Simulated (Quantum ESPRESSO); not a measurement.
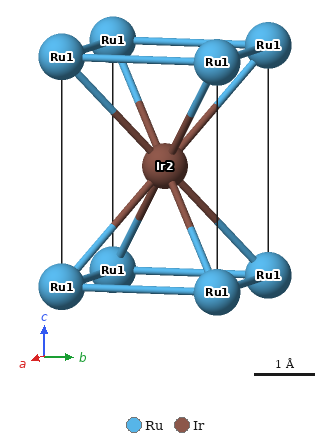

The structure as given in the input (ball-and-stick view of the cell of the calculation, seen slightly off an axis; atoms are numbered from 1 in the order of the input). An atom can appear more than once, as a periodic image. Near neighbours in the periodic cell (some may lie outside the picture): Ru has 8 Ir at 2.76 Å and 4 Ru at 2.76 Å; Ir has 4 Ir at 2.76 Å and 8 Ru at 2.76 Å.

# Single-point calculation of IrRu (part 1 of 2)

System: IrRu (P4/mmm, 2 atoms in the cell).
Method: Kohn-Sham DFT of a periodic cell, r2SCAN, PseudoDojo 0.4 SR PBE stringent, no spin polarisation (Quantum ESPRESSO 7.5).

The structure was made by swapping elements on the sites of another compound; it need not be a known phase.

What the program printed
```
This program is part of the open-source Quantum ESPRESSO suite
     for quantum simulation of materials; please cite
         "P. Giannozzi et al., J. Phys.:Condens. Matter 21 395502 (2009);
         "P. Giannozzi et al., J. Phys.:Condens. Matter 29 465901 (2017);
         "P. Giannozzi et al., J. Chem. Phys. 152 154105 (2020);
          URL
     in publications or presentations arising from this work. More details at

     IMPORTANT: XC functional enforced from input :
     Exchange-correlation= R2SCAN
                           (   0   0   0   0   0 497 498)
     Any further DFT definition will be discarded
     Please, verify this is what you really want

     Message from routine setup :
     BEWARE: nonlinear core correction is not consistent with meta-GGA

     G-vector sticks info
     --------------------
     sticks:   dense  smooth     PW     G-vecs:    dense   smooth      PW
     Sum         293     293     97                 5431     5431     999

     Using Slab Decomposition

     bravais-lattice index     =            0
     lattice parameter (alat)  =       5.2113  a.u.
     unit-cell volume          =     200.1343 (a.u.)^3
     number of atoms/cell      =            2
     number of atomic types    =            2
     number of electrons       =        33.00
     number of Kohn-Sham states=           24
     kinetic-energy cutoff     =      34.0000  Ry
     charge density cutoff     =     136.0000  Ry
     scf convergence threshold =      1.0E-08
     mixing beta               =       0.5000
     number of iterations used =            8  plain     mixing
     Exchange-correlation= R2SCAN
                           (   0   0   0   0   0 497 498)

     celldm(1)=   5.211272  celldm(2)=   0.000000  celldm(3)=   0.000000
     celldm(4)=   0.000000  celldm(5)=   0.000000  celldm(6)=   0.000000

     crystal axes: (cart. coord. in units of alat)
               a(1) = (   1.000000   0.000000   0.000000 )
               a(2) = (   0.000000   1.000000   0.000000 )
               a(3) = (   0.000000   0.000000   1.414133 )

     reciprocal axes: (cart. coord. in units 2 pi/alat)
               b(1) = (  1.000000  0.000000  0.000000 )
               b(2) = (  0.000000  1.000000  0.000000 )
               b(3) = (  0.000000  0.000000  0.707147 )

     PseudoPot. # 1 for Ru read from file:
     Ru.upf
     Pseudo is Norm-conserving + core correction, Zval = 16.0
     Generated using ONCVPSP code by D. R. Hamann
     Using radial grid of 1584 points,  6 beta functions with:
                l(1) =   0
                l(2) =   0
                l(3) =   1
                l(4) =   1
                l(5) =   2
                l(6) =   2

     PseudoPot. # 2 for Ir read from file:
     Ir.upf
     Pseudo is Norm-conserving + core correction, Zval = 17.0
     Generated using ONCVPSP code by D. R. Hamann
     Using radial grid of 1310 points,  8 beta functions with:
                l(1) =   0
                l(2) =   0
                l(3) =   1
                l(4) =   1
                l(5) =   2
                l(6) =   2
                l(7) =   3
                l(8) =   3

     atomic species   valence    mass     pseudopotential
     Ru               16.00   101.07000     Ru( 1.00)
     Ir               17.00   192.21700     Ir( 1.00)

     No symmetry found

   Cartesian axes

     site n.     atom                  positions (alat units)
         1        Ru     tau(   1) = (   0.0000000   0.0000000   0.0000000  )
         2        Ir     tau(   2) = (   0.5000000   0.5000000   0.7070667  )

     number of k points=    51  Fermi-Dirac smearing, width (Ry)=  0.0100
                       cart. coord. in units 2pi/alat
        k(    1) = (   0.0000000   0.0000000   0.0000000), wk =   0.0200000
        k(    2) = (   0.0000000   0.0000000   0.1767867), wk =   0.0400000
        k(    3) = (   0.0000000   0.0000000  -0.3535734), wk =   0.0200000
        k(    4) = (   0.0000000   0.2000000   0.0000000), wk =   0.0400000
        k(    5) = (   0.0000000   0.2000000   0.1767867), wk =   0.0400000
        k(    6) = (   0.0000000   0.2000000  -0.3535734), wk =   0.0400000
        k(    7) = (   0.0000000   0.2000000  -0.1767867), wk =   0.0400000
        k(    8) = (   0.0000000   0.4000000   0.0000000), wk =   0.0400000
        k(    9) = (   0.0000000   0.4000000   0.1767867), wk =   0.0400000
        k(   10) = (   0.0000000   0.4000000  -0.3535734), wk =   0.0400000
        k(   11) = (   0.0000000   0.4000000  -0.1767867), wk =   0.0400000
        k(   12) = (   0.2000000   0.0000000   0.0000000), wk =   0.0400000
        k(   13) = (   0.2000000   0.0000000   0.1767867), wk =   0.0400000
        k(   14) = (   0.2000000   0.0000000  -0.3535734), wk =   0.0400000
        k(   15) = (   0.2000000   0.0000000  -0.1767867), wk =   0.0400000
        k(   16) = (   0.2000000   0.2000000   0.0000000), wk =   0.0400000
        k(   17) = (   0.2000000   0.2000000   0.1767867), wk =   0.0400000
        k(   18) = (   0.2000000   0.2000000  -0.3535734), wk =   0.0400000
        k(   19) = (   0.2000000   0.2000000  -0.1767867), wk =   0.0400000
        k(   20) = (   0.2000000   0.4000000   0.0000000), wk =   0.0400000
        k(   21) = (   0.2000000   0.4000000   0.1767867), wk =   0.0400000
        k(   22) = (   0.2000000   0.4000000  -0.3535734), wk =   0.0400000
        k(   23) = (   0.2000000   0.4000000  -0.1767867), wk =   0.0400000
        k(   24) = (   0.2000000  -0.4000000   0.0000000), wk =   0.0400000
        k(   25) = (   0.2000000  -0.4000000   0.1767867), wk =   0.0400000
        k(   26) = (   0.2000000  -0.4000000  -0.3535734), wk =   0.0400000
        k(   27) = (   0.2000000  -0.4000000  -0.1767867), wk =   0.0400000
        k(   28) = (   0.2000000  -0.2000000   0.0000000), wk =   0.0400000
        k(   29) = (   0.2000000  -0.2000000   0.1767867), wk =   0.0400000
        k(   30) = (   0.2000000  -0.2000000  -0.3535734), wk =   0.0400000
        k(   31) = (   0.2000000  -0.2000000  -0.1767867), wk =   0.0400000
        k(   32) = (   0.4000000   0.0000000   0.0000000), wk =   0.0400000
        k(   33) = (   0.4000000   0.0000000   0.1767867), wk =   0.0400000
        k(   34) = (   0.4000000   0.0000000  -0.3535734), wk =   0.0400000
        k(   35) = (   0.4000000   0.0000000  -0.1767867), wk =   0.0400000
        k(   36) = (   0.4000000   0.2000000   0.0000000), wk =   0.0400000
        k(   37) = (   0.4000000   0.2000000   0.1767867), wk =   0.0400000
        k(   38) = (   0.4000000   0.2000000  -0.3535734), wk =   0.0400000
        k(   39) = (   0.4000000   0.2000000  -0.1767867), wk =   0.0400000
        k(   40) = (   0.4000000   0.4000000   0.0000000), wk =   0.0400000
        k(   41) = (   0.4000000   0.4000000   0.1767867), wk =   0.0400000
        k(   42) = (   0.4000000   0.4000000  -0.3535734), wk =   0.0400000
        k(   43) = (   0.4000000   0.4000000  -0.1767867), wk =   0.0400000
        k(   44) = (   0.4000000  -0.4000000   0.0000000), wk =   0.0400000
        k(   45) = (   0.4000000  -0.4000000   0.1767867), wk =   0.0400000
        k(   46) = (   0.4000000  -0.4000000  -0.3535734), wk =   0.0400000
        k(   47) = (   0.4000000  -0.4000000  -0.1767867), wk =   0.0400000
        k(   48) = (   0.4000000  -0.2000000   0.0000000), wk =   0.0400000
        k(   49) = (   0.4000000  -0.2000000   0.1767867), wk =   0.0400000
        k(   50) = (   0.4000000  -0.2000000  -0.3535734), wk =   0.0400000
        k(   51) = (   0.4000000  -0.2000000  -0.1767867), wk =   0.0400000

     Dense  grid:     5431 G-vectors     FFT dimensions: (  20,  20,  27)

     WARNING: libxc functional with ID  497 depends
      on external parameters: check the user_guide of
      QE if you need to modify them or to check their
      default values.

     WARNING: libxc functional with ID  498 depends
      on external parameters: check the user_guide of
      QE if you need to modify them or to check their
      default values.

     Check: negative core charge=   -0.000007

     Initial potential from superposition of free atoms

     starting charge      32.9991, renormalised to      33.0000

     negative rho (up,down):  3.148E-05 0.000E+00
     Starting wfcs are   20 randomized atomic wfcs +    4 random wfcs

     Self-consistent Calculation

     iteration #  1     ecut=    34.00 Ry     beta= 0.50
     Davidson diagonalization with overlap
     ethr =  1.00E-02,  avg # of iterations =  5.5

     total energy              =    -396.25854504 Ry
     estimated scf accuracy    <      50.12582031 Ry

     iteration #  2     ecut=    34.00 Ry     beta= 0.50
     Davidson diagonalization with overlap
     ethr =  1.00E-02,  avg # of iterations =  2.0

     total energy              =    -394.74182721 Ry
     estimated scf accuracy    <      18.19633857 Ry

     iteration #  3     ecut=    34.00 Ry     beta= 0.50
     Davidson diagonalization with overlap
     ethr =  1.00E-02,  avg # of iterations =  2.0

     total energy              =    -395.70087774 Ry
     estimated scf accuracy    <      36.48072406 Ry

     iteration #  4     ecut=    34.00 Ry     beta= 0.50
     Davidson diagonalization with overlap
     ethr =  1.00E-02,  avg # of iterations =  2.0

     total energy              =    -396.44426690 Ry
     estimated scf accuracy    <       2.24735544 Ry

     iteration #  5     ecut=    34.00 Ry     beta= 0.50
     Davidson diagonalization with overlap
     ethr =  6.81E-03,  avg # of iterations =  1.0

     total energy              =    -396.56381152 Ry
     estimated scf accuracy    <       0.46169685 Ry

     iteration #  6     ecut=    34.00 Ry     beta= 0.50
     Davidson diagonalization with overlap
     ethr =  1.40E-03,  avg # of iterations =  1.0

     total energy              =    -396.57884868 Ry
     estimated scf accuracy    <       0.01290265 Ry

     iteration #  7     ecut=    34.00 Ry     beta= 0.50
     Davidson diagonalization with overlap
     ethr =  3.91E-05,  avg # of iterations =  3.6

     total energy              =    -396.57935160 Ry
     estimated scf accuracy    <       0.03133863 Ry

     iteration #  8     ecut=    34.00 Ry     beta= 0.50
     Davidson diagonalization with overlap
     ethr =  3.91E-05,  avg # of iterations =  1.1

     total energy              =    -396.57939554 Ry
     estimated scf accuracy    <       0.00054382 Ry

     iteration #  9     ecut=    34.00 Ry     beta= 0.50
     Davidson diagonalization with overlap
     ethr =  1.65E-06,  avg # of iterations =  4.3

     total energy              =    -396.57918876 Ry
     estimated scf accuracy    <       0.00031867 Ry

     iteration # 10     ecut=    34.00 Ry     beta= 0.50
     Davidson diagonalization with overlap
     ethr =  9.66E-07,  avg # of iterations =  1.0

     total energy              =    -396.57915625 Ry
     estimated scf accuracy    <       0.00006379 Ry

     iteration # 11     ecut=    34.00 Ry     beta= 0.50
     Davidson diagonalization with overlap
     ethr =  1.93E-07,  avg # of iterations =  1.0

     total energy              =    -396.57917886 Ry
     estimated scf accuracy    <       0.00000980 Ry

     iteration # 12     ecut=    34.00 Ry     beta= 0.50
     Davidson diagonalization with overlap
     ethr =  2.97E-08,  avg # of iterations =  1.3

     total energy              =    -396.57920275 Ry
     estimated scf accuracy    <       0.00000228 Ry

     iteration # 13     ecut=    34.00 Ry     beta= 0.50
     Davidson diagonalization with overlap
     ethr =  6.92E-09,  avg # of iterations =  1.2

     End of self-consistent calculation

          k = 0.0000 0.0000 0.0000 (   673 PWs)   bands (ev):

   -67.6472 -49.9111 -25.6355 -25.4092 -25.4092 -20.5203 -20.2079 -20.2078
    13.9096  16.4079  16.6904  20.0864  20.0864  20.2147  22.5204  22.5920
    24.4739  25.0591  25.0591  26.1078  35.9700  36.0123  36.0123  38.0086

          k = 0.0000 0.0000 0.1768 (   658 PWs)   bands (ev):

   -67.6017 -49.7922 -25.6110 -25.4056 -25.4056 -20.5262 -20.2085 -20.2085
    14.6668  16.9640  17.0439  19.6187  20.5859  20.5859  21.9393  22.7602
    23.6235  23.9859  23.9859  24.1831  38.0238  38.0238  39.1548  39.4482

          k = 0.0000 0.0000-0.3536 (   686 PWs)   bands (ev):

   -67.6725 -49.9826 -25.6112 -25.4103 -25.4103 -20.5826 -20.2270 -20.2270
    15.7094  17.6380  17.7602  18.7740  20.6758  21.5400  21.7535  21.7535
    22.2246  22.2246  23.2060  23.6280  41.1731  41.4037  41.4038  42.0569

          k = 0.0000 0.2000 0.0000 (   660 PWs)   bands (ev):

   -67.5896 -49.7699 -25.6019 -25.5644 -25.3923 -20.5038 -20.3829 -20.1907
    15.0017  17.0364  17.6276  19.5235  20.5222  20.6487  21.9367  21.9743
    22.8188  23.4012  24.5878  30.3495  32.5078  36.1142  38.4822  39.7179

          k = 0.0000 0.2000 0.1768 (   663 PWs)   bands (ev):

   -67.5971 -49.7901 -25.5991 -25.5665 -25.3927 -20.5148 -20.3830 -20.1972
    15.5312  17.3685  18.0439  19.5758  20.5410  20.6062  20.9969  22.1801
    22.4937  22.8641  24.7567  27.2255  34.2084  38.9146  39.2340  39.7273

          k = 0.0000 0.2000-0.3536 (   660 PWs)   bands (ev):

   -67.5912 -49.7742 -25.5938 -25.5699 -25.3898 -20.5296 -20.3763 -20.1954
    16.2517  17.7691  18.5552  19.6767  19.8890  20.3213  21.0727  21.1242
    23.5789  23.7880  23.9477  24.0644  36.5108  37.9833  40.5362  40.9328

          k = 0.0000 0.2000-0.1768 (   663 PWs)   bands (ev):

   -67.5971 -49.7901 -25.5991 -25.5665 -25.3927 -20.5148 -20.3830 -20.1972
    15.5312  17.3685  18.0439  19.5758  20.5410  20.6062  20.9969  22.1801
    22.4937  22.8641  24.7567  27.2255  34.2084  38.9146  39.2340  39.7273

          k = 0.0000 0.4000 0.0000 (   668 PWs)   bands (ev):

   -67.5900 -49.7806 -25.8181 -25.5580 -25.3727 -20.6783 -20.4925 -20.1799
    17.0434  18.3744  18.8465  19.2173  19.8114  20.1888  21.1675  21.6773
    21.9906  23.3044  25.0311  28.6464  35.5060  35.5075  37.9863  40.5035

          k = 0.0000 0.4000 0.1768 (   675 PWs)   bands (ev):

   -67.6078 -49.8280 -25.8285 -25.5747 -25.3731 -20.6631 -20.4962 -20.1819
    16.4149  17.4179  19.1551  20.2487  20.3025  20.7475  20.8416  21.1479
    23.2477  24.2237  24.5437  28.0377  31.7487  35.6710  39.0461  39.3062

          k = 0.0000 0.4000-0.3536 (   676 PWs)   bands (ev):

   -67.6126 -49.8402 -25.8393 -25.5860 -25.3716 -20.6517 -20.4881 -20.1790
    16.0633  16.8228  19.6532  19.9908  20.1996  20.2839  22.1125  22.8226
    24.4790  24.4798  24.6950  24.8809  31.7309  34.2922  38.1040  38.1429

          k = 0.0000 0.4000-0.1768 (   675 PWs)   bands (ev):

   -67.6078 -49.8280 -25.8285 -25.5747 -25.3731 -20.6631 -20.4962 -20.1819
    16.4149  17.4179  19.1551  20.2487  20.3025  20.7475  20.8416  21.1479
    23.2477  24.2237  24.5437  28.0377  31.7487  35.6710  39.0461  39.3062

          k = 0.2000 0.0000 0.0000 (   660 PWs)   bands (ev):

   -67.5896 -49.7699 -25.6019 -25.5644 -25.3923 -20.5038 -20.3829 -20.1907
    15.0017  17.0364  17.6276  19.5235  20.5222  20.6487  21.9367  21.9743
    22.8188  23.4012  24.5878  30.3495  32.5078  36.1142  38.4822  39.7179

          k = 0.2000 0.0000 0.1768 (   663 PWs)   bands (ev):

   -67.5971 -49.7901 -25.5991 -25.5665 -25.3927 -20.5148 -20.3830 -20.1972
    15.5312  17.3685  18.0439  19.5758  20.5410  20.6062  20.9969  22.1801
    22.4937  22.8641  24.7567  27.2255  34.2084  38.9146  39.2340  39.7273

          k = 0.2000 0.0000-0.3536 (   660 PWs)   bands (ev):
```

Timing: the r2SCAN single point behind this (2 atoms in its input) took 24 s on one thread of Intel Xeon Platinum 8259CL (Skylake/Cascade Lake). Command: `OMP_NUM_THREADS=1 pw.x -in pw.in > pw.out`. The host was shared with other jobs.
